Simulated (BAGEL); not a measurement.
**BH2O2F (SMILES OB(O)F): HF/STO-3G (density fitting with qzvpp-jkfit)**

Aim: the vertical electron affinity of BH2O2F at HF/STO-3G (density fitting with qzvpp-jkfit), from 2 runs. 

The calculation is run with BAGEL 1.2.2.

4 further runs of the same task are left out: 2 that didn't finish, 2 set aside as unsound or not needed. Runs told in other sessions of the task aren't counted.

### Step 1. Starting point

BH2O2F has 6 atoms, charge 0, and is taken as a singlet. As SMILES, `OB(O)F`. The shape is that of a PBE0-D4/def2-TZVP optimisation. This is one conformer, not always the lowest.

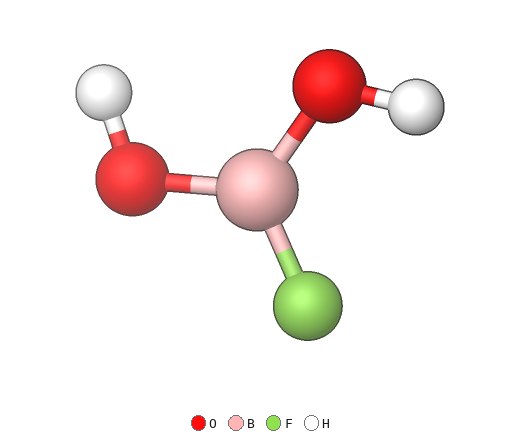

Viewed from a chosen angle; oxygen red, boron pink, fluorine green, hydrogen white.

### Step 2. A single-point energy at HF/STO-3G (density fitting with qzvpp-jkfit)

Contents of input.json:

```json
{ "bagel" : [

{
  "title" : "molecule",
  "basis" : "sto-3g",
  "df_basis" : "qzvpp-jkfit",
  "angstrom" : "true",
  "geometry" : [
    { "atom" : "O", "xyz" : [      -0.477500,       0.971000,      -0.208400 ] },
    { "atom" : "B", "xyz" : [      -0.023800,      -0.307500,      -0.106500 ] },
    { "atom" : "O", "xyz" : [       0.989400,      -0.635200,       0.726100 ] },
    { "atom" : "F", "xyz" : [      -0.573100,      -1.280600,      -0.833200 ] },
    { "atom" : "H", "xyz" : [      -1.198900,       1.066100,      -0.834300 ] },
    { "atom" : "H", "xyz" : [       1.326000,       0.122200,       1.210000 ] }
  ]
},

{
  "title" : "hf"
},

{
  "title" : "print",
  "file" : "orbitals.molden",
  "orbitals" : "true"
}

]}
```

Started as:

```console
$ BAGEL_NUM_THREADS=1 BAGEL input.json > input.out
```

The program printed:

```text
* using 1 threads per process

  ===============================================================
  ===============================================================

  *** Geometry ***

  { "atom" : "O", "xyz" : [     -0.902344,      1.834924,     -0.393819 ] },
  { "atom" : "B", "xyz" : [     -0.044975,     -0.581091,     -0.201256 ] },
  { "atom" : "O", "xyz" : [      1.869695,     -1.200354,      1.372130 ] },
  { "atom" : "F", "xyz" : [     -1.083002,     -2.419983,     -1.574520 ] },
  { "atom" : "H", "xyz" : [     -2.265593,      2.014637,     -1.576599 ] },
  { "atom" : "H", "xyz" : [      2.505777,      0.230925,      2.286569 ] },

  Number of auxiliary basis functions:      342

  Since a DF basis is specified, we compute 2- and 3-index integrals:
    o Being stored without compression. Storage requirement is 0.001 GB

  Number of basis functions:       22
  Number of electrons      :       32

    * METHOD: MOLECULE                             0.08

  *** RHF ***

  === Nuclear Repulsion ===
   114.4985531701

      * DIIS with orbital gradients will be used.

  === RHF iteration (sto-3g) ===
      0       -271.31551078          0.02589052           0.01
      1       -271.40805975          0.00588771           0.01
      2       -271.41252620          0.00108036           0.01
      3       -271.41276835          0.00014980           0.01
      4       -271.41277279          0.00004662           0.01
      5       -271.41277347          0.00001125           0.01
      6       -271.41277351          0.00000259           0.01
      7       -271.41277351          0.00000068           0.01
      8       -271.41277351          0.00000013           0.01
      9       -271.41277351          0.00000003           0.01
     10       -271.41277351          0.00000001           0.01
    * SCF iteration converged.

    * Permanent dipole moment:
           (    0.202494,    -0.549182,     0.050752) a.u.

    * METHOD: HF                                   0.14

    * METHOD: PRINT                                0.00

  ===============================================================
```

It took 0.34 s on 1 thread of Arm Neoverse V1, shared host.

### Step 3. The doublet anion, same level

Contents of input.json:

```json
{ "bagel": [

{
  "title": "molecule",
  "basis": "sto-3g",
  "df_basis": "qzvpp-jkfit",
  "angstrom": true,
  "geometry": [
    { "atom": "O", "xyz": [      -0.477500,       0.971000,      -0.208400 ] },
    { "atom": "B", "xyz": [      -0.023800,      -0.307500,      -0.106500 ] },
    { "atom": "O", "xyz": [       0.989400,      -0.635200,       0.726100 ] },
    { "atom": "F", "xyz": [      -0.573100,      -1.280600,      -0.833200 ] },
    { "atom": "H", "xyz": [      -1.198900,       1.066100,      -0.834300 ] },
    { "atom": "H", "xyz": [       1.326000,       0.122200,       1.210000 ] }
  ]
},

{
  "title": "uhf",
  "charge": -1,
  "nopen": 1
},

{
  "title": "print",
  "file": "orbitals.molden",
  "orbitals": true
}

]}
```

Started as:

```console
$ BAGEL_NUM_THREADS=1 BAGEL input.json > input.out
```

The program printed:

```text
* using 1 threads per process

  ===============================================================
  ===============================================================

  *** Geometry ***

  { "atom" : "O", "xyz" : [     -0.902344,      1.834924,     -0.393819 ] },
  { "atom" : "B", "xyz" : [     -0.044975,     -0.581091,     -0.201256 ] },
  { "atom" : "O", "xyz" : [      1.869695,     -1.200354,      1.372130 ] },
  { "atom" : "F", "xyz" : [     -1.083002,     -2.419983,     -1.574520 ] },
  { "atom" : "H", "xyz" : [     -2.265593,      2.014637,     -1.576599 ] },
  { "atom" : "H", "xyz" : [      2.505777,      0.230925,      2.286569 ] },

  Number of auxiliary basis functions:      342

  Since a DF basis is specified, we compute 2- and 3-index integrals:
    o Being stored without compression. Storage requirement is 0.001 GB

  Number of basis functions:       22
  Number of electrons      :       32

    * METHOD: MOLECULE                             0.08

  *** Open-shell HF ***

  === Nuclear Repulsion ===
   114.4985531701

      * DIIS with orbital gradients will be used.

  === UHF iteration (sto-3g) ===
      0       -270.95920770          0.04679501           0.02
      1       -271.05250877          0.00854306           0.02
      2       -271.05661948          0.00221555           0.02
      3       -271.05700147          0.00036721           0.02
      4       -271.05703576          0.00010389           0.02
      5       -271.05704520          0.00002349           0.02
      6       -271.05704633          0.00000379           0.02
      7       -271.05704641          0.00000094           0.02
      8       -271.05704642          0.00000026           0.02
      9       -271.05704642          0.00000008           0.02
     10       -271.05704643          0.00000002           0.02
     11       -271.05704643          0.00000001           0.02
     12       -271.05704643          0.00000001           0.02
    * SCF iteration converged.

    * S^2 (UHF) is 0.7556

    * Permanent dipole moment:
           (    0.200073,    -0.326411,     0.101672) a.u.

    * METHOD: UHF                                  0.26

    * METHOD: PRINT                                0.00

  ===============================================================
```

Wall time 0.46 s (1 thread of Arm Neoverse V1, shared host).

### Step 4. Results

Level: HF/STO-3G (density fitting with qzvpp-jkfit).

```
                                         quantity          value
                     singlet BH2O2F: total energy  -271.41277 Eh
                    singlet BH2O2F: dipole moment         1.49 D
                      singlet BH2O2F: HOMO energy      -10.46 eV
                      singlet BH2O2F: LUMO energy       10.43 eV
                    singlet BH2O2F: HOMO–LUMO gap       20.89 eV
                      doublet anion: total energy  -271.05705 Eh
                              doublet anion: ⟨S²⟩          0.756
vertical electron affinity (to the doublet anion)      -9.680 eV
```

What this shows: The anion lies 9.68 eV (934 kJ/mol) above the neutral: the electron isn't bound at this level, and such a value depends on the basis. Without diffuse functions anions come out too high. Hartree–Fock misses the correlation that binds many anions. In a minimal basis such a difference can be off by several eV, whatever the method.
